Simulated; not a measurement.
## Electronic structure of C₂H₂AlO (SMILES C=[C]1[O][Al]1) (doublet) in real space

Input file:

```
crystal:
  periodic: [false, false, false]
  atoms:
    - { symbol: C, position_ang: [0.54712, 0.68999, 0.34599] }
    - { symbol: C, position_ang: [-0.20123, -0.19735, -0.26511] }
    - { symbol: O, position_ang: [-0.6049, -0.2899, -1.56826] }
    - { symbol: Al, position_ang: [-1.34839, -1.69956, -0.82985] }
    - { symbol: H, position_ang: [0.77256, 0.61136, 1.40193] }
    - { symbol: H, position_ang: [0.96614, 1.52936, -0.18043] }
magnetization:
  spin_polarized: true
  initial_magnetization: 1
basis:
  gaussian: { orbitals: def2-SVP }
hamiltonian:
  xc: r2scanh
relax:
  f_tol: 0.015
  max_steps: 40
output:
  orbitals: {}
```

Run with:

```sh
dft run input.yaml --threads 2 --pin off --max-ram 3072MiB --backend cpu --events-out ev --progress --plain --runs-dir out
```

The fields are those of the run's last geometry, not of the input's.

The calculation used UKS r2SCANh/def2-SVP.

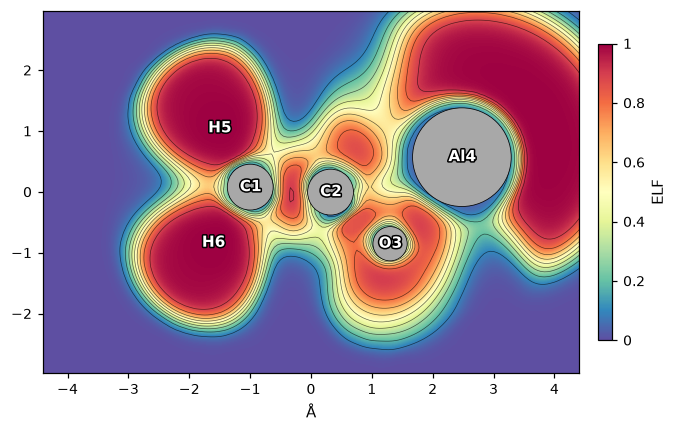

Figure 1. ELF on the molecular plane. Grey discs cover the atomic cores.

> Describe what can be read from this map.

The plane passes through C, O, Al and H nuclei. C–O (1.29 Å): the ELF peaks at about 0.85 between the atoms, as expected for a short, strongly polar bond. C–C (1.32 Å): the ELF peaks at about 0.90 between the atoms; a multiple bond. Al–O (1.85 Å): the ELF peaks at about 0.85 in the valence shell of O, 0.6 Å from its nucleus, and is about 0.35 at the midpoint. C–Al (2.23 Å): the ELF peaks at about 0.65 in the valence shell of C, 0.7 Å from its nucleus, and is about 0.35 at the midpoint. C–H (1.09 Å): the ELF climbs to about 1 towards the hydrogen, as it does in any bond to H (a covalent bond by its length). The ELF also peaks beside O3 and Al4, away from the bonds: non-bonding electrons, paired or unpaired.

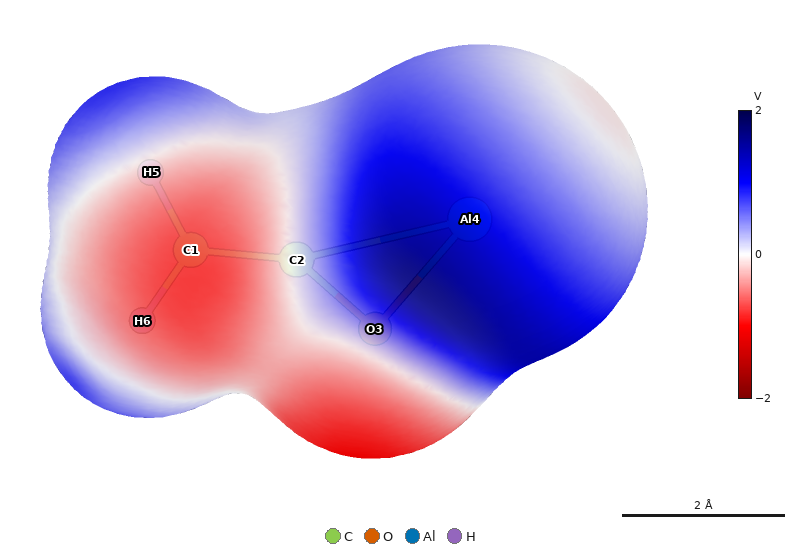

Figure 2. The molecular electrostatic potential painted on the density surface at 0.002 e/bohr³, seen at a tilt; the colour scale runs from red (negative) to blue (positive).

> Where is the surface potential most negative and most positive?

The most negative region (about −1.0 V) lies over O3, the most positive (about +1.7 V) over Al4. O3 is a likely acceptor of a hydrogen bond.

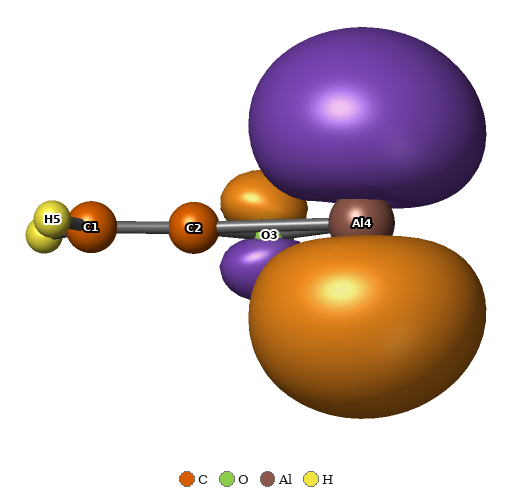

Figure 3. The LUMO (α) at ±0.1 Å⁻³ᐟ² (orange and purple are the two phases), seen from one side.

> What is the character of this orbital?

It lies mainly on Al4 (about 90 %) and O3 (about 5 %); it changes sign across the molecular plane (π type). Its energy is −1.80 eV.

The r2SCANh/def2-SVP relaxation behind this (6 atoms in its input) took 16 s (wall time) on 2 threads of Intel Xeon Platinum 8581C (Emerald Rapids), with a peak memory of 0.23 GiB. The host was shared with other jobs. The program was a development build.
